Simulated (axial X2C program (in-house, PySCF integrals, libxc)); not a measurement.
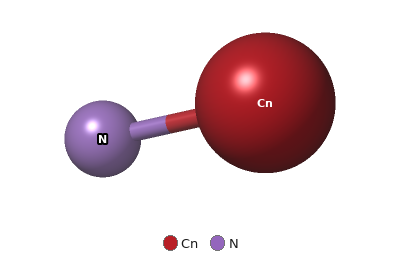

Figure 1. The molecule at the reference distance of 2.006 Å.

Relativistic diatomic calculation for CnN

CnN. The reference is closed-shell CnN⁺; the roots are the vertical energy changes on adding an electron to it, which gives states of CnN. The distance is the PBE0 minimum at charge 0. Computed at this level: EOM-EA-CCSD, two-component X2C with atomic mean-field Coulomb and Gaunt terms, Cn dyall-acv3z, N dyall-av3z (cores contracted) (axial X2C program (in-house, PySCF integrals, libxc)).

The input:
```
{"zs": [112, 7], "q": 0, "bas": ["dyall-acv3z", "dyall-av3z"], "r0": 1.97, "eom": "ea", "thr": -2.0, "nmax": 92, "grid": [1, 0.96, 1.045, 0.92, 1.09, 1.15]}
```

The line is the task of a batch: nuclear charges, charge, bases, a first guess of the distance and further settings. This report covers the levels named above. The log is that of the reference distance 2.006 Å.

Hardware: 1 thread of Arm Neoverse N1, 16 GiB of memory available, shared host.

Launched within a batch (the task file carries these settings):
```bash
python <driver script> task.json out
```

Log:
```
two-component X2C + atomic mean field  HF
basis functions 280  fitting functions 1273  grid points 5077
iter        total energy     max residual
   1     -47295.516744793     2.61e+00
   2     -47295.579813337     1.47e-02
   3     -47295.584630760     1.41e-02
   4     -47295.586643049     4.52e-03
   5     -47295.587750991     3.37e-03
   6     -47295.588299180     2.64e-03
   7     -47295.588639993     1.23e-03
   8     -47295.588759338     8.38e-04
   9     -47295.588832050     4.89e-04
  10     -47295.588868065     1.90e-04
  11     -47295.588876825     6.94e-05
  12     -47295.588877595     3.06e-05
  13     -47295.588877679     1.08e-05
  14     -47295.588877691     4.42e-06
  15     -47295.588877693     1.97e-06
  16     -47295.588877694     5.28e-07
converged
one-electron -63851.25932725  Coulomb 17123.61944080  exact exchange -712.38346566  xc functional 0.00000000  nuclear repulsion 206.81701563  atomic mean-field constant -62.38254122
correlated 16  virtual 332  natural virtual 92  E(MP2) -0.573567554  MP2 remainder -0.100201788
iter   CCSD correlation   residual
   1     -0.444929460   2.17e-01
   2     -0.464906904   1.27e-01
   3     -0.477170132   8.04e-02
   4     -0.480874911   5.68e-02
   5     -0.485301332   4.12e-02
   6     -0.487230289   2.29e-02
   7     -0.488109132   1.44e-02
   8     -0.488639691   8.71e-03
   9     -0.488655152   5.23e-03
  10     -0.488783247   3.04e-03
  11     -0.488735463   2.15e-03
  12     -0.488792800   1.46e-03
  13     -0.488801303   8.94e-04
  14     -0.488817526   5.38e-04
  15     -0.488821417   3.47e-04
  16     -0.488817449   2.32e-04
  17     -0.488810436   1.64e-04
  18     -0.488805184   1.22e-04
  19     -0.488795693   9.26e-05
  20     -0.488793466   5.60e-05
  21     -0.488790702   3.65e-05
  22     -0.488789992   2.56e-05
  23     -0.488789328   1.85e-05
  24     -0.488788744   1.38e-05
  25     -0.488788362   9.36e-06
  26     -0.488788079   6.40e-06
  27     -0.488787934   4.22e-06
  28     -0.488788032   2.83e-06
  29     -0.488788072   2.01e-06
  30     -0.488788193   1.45e-06
  31     -0.488788251   9.25e-07
  32     -0.488788286   6.43e-07
  33     -0.488788308   4.49e-07
  34     -0.488788319   3.13e-07
(T) -0.02759702462320471  T1 0.0436  D1 0.0822  max T2 0.166
EOM-EA-CCSD roots
2*Omega      energy/Eh   energy/eV  one-particle weight
    1      -0.32008316     -8.7099      0.921
    1      -0.20109698     -5.4721      0.160
    1      -0.19033078     -5.1792      0.349
    1      -0.16268856     -4.4270      0.075
    1      -0.10307691     -2.8049      0.401
    3      -0.32496231     -8.8427      0.841
    3      -0.21081849     -5.7367      0.037
    3      -0.15281211     -4.1582      0.011
    3      -0.13244750     -3.6041      0.898
    5      -0.15088770     -4.1059      0.000
    5      -0.07067535     -1.9232      0.000
    7      -0.00795436     -0.2164      0.000
```

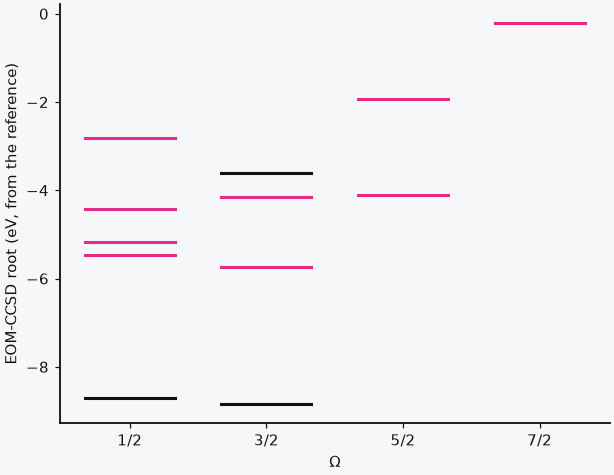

Figure 2. EOM-CCSD roots by Ω at 2.01 Å; roots whose one-particle weight is under 0.8 have the second colour. The lowest has Ω = 3/2 and lies at −8.843 eV, with one-particle weight 0.84. 9 of the 12 roots are less well described at this level.

Key numbers:

- outcome: converged
- HF energy of the reference CnN⁺: −47295.58888 hartree
- MP2 energy of the reference CnN⁺: −47296.16245 hartree
- CCSD energy of the reference CnN⁺ (with the MP2 share of the virtual spinors left out of the coupled-cluster step): −47296.17787 hartree
- CCSD(T) energy of the reference CnN⁺: −47296.20546 hartree
- T1 diagnostic (spinor form; for a closed shell √2 times the usual value): 0.044
- wall time: 62 s
- peak memory: 1.1 GiB
